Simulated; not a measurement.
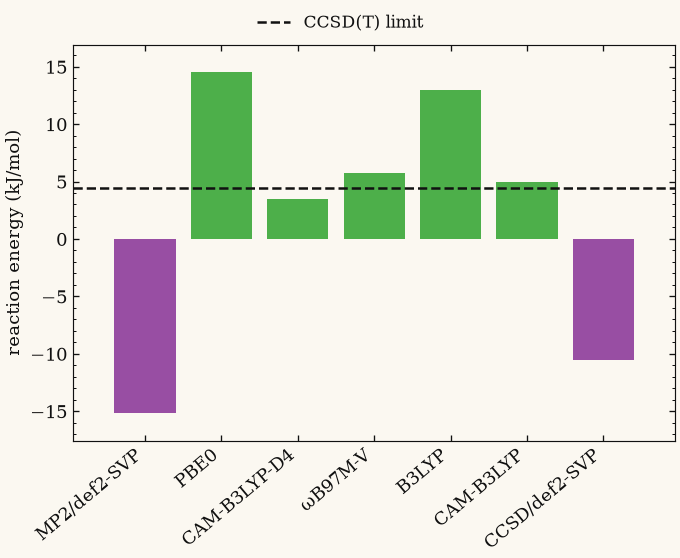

Electronic reaction energy of Ge₂H₄ClF ([F][GeH]([Cl])[GeH3]) + CH₅N (CN) → CH₅ClFGeN (C[NH][GeH]([F])[Cl]) + GeH₄ ([GeH4]) (SMILES in brackets) at several levels (functionals in def2-TZVPP unless a basis is named), isolated molecules at PBE0-D4 triple-zeta geometries, minima by their frequencies, no zero-point or thermal terms. The line is frozen-core CCSD(T) at the basis limit (MP2 extrapolated from triple and quadruple zeta, plus CCSD(T) less MP2 in a smaller set). No dispersion term is added to PBE0, B3LYP and CAM-B3LYP. The distance of MP2/def2-SVP and CCSD/def2-SVP to the limit includes basis error. The limit lies 4.6 kJ/mol from CCSD(T)/def2-TZVPP, so the line itself is uncertain by a part of that.

### What range do the values span, the line included?

From −15.2 kJ/mol (MP2/def2-SVP) to 14.5 kJ/mol (PBE0).

### What do zero-point energy and temperature add?

Zero-point change −8.9 kJ/mol; at 298.15 K and 1 bar the CCSD(T) limit plus thermal terms gives an enthalpy of reaction of −4.9 and a free energy of 3.4 kJ/mol (harmonic PBE0-D4 modes, ideal gas).

Caveats: no scalar relativity up to krypton; outer-core shells are correlated without core-valence functions, which makes the correlated values less sure; one conformer of each flexible molecule.
